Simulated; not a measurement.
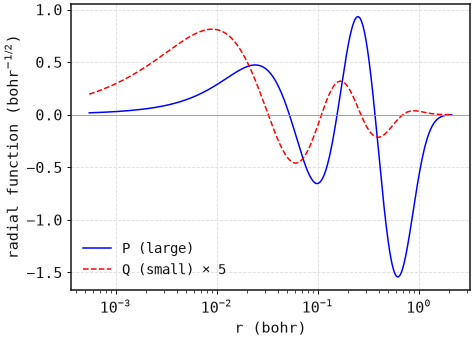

The U²⁸⁺ ion in the configuration [Kr] 4d10 4f14 5s2 5p2 (5p1/2: 2). Level of theory: Dirac Kohn-Sham, BLYP, spin-unpolarised, spherical densities, point nucleus. Computed with the in-house radial solver.

The plot shows the large and small radial components of the 5p1/2 spinor.

**Describe it and give its main numbers.**

The spinor has κ = 1: the large component has l = 1 and 3 radial nodes (r = 0.0524, 0.156 and 0.369 bohr), the small one has l = 0. The small component carries 0.14 % of the norm; ⟨r⟩ = 0.634 bohr and the eigenvalue is −904.6 eV.

The run behind this needed 0.16 s (wall time) on one thread (processor not recorded).
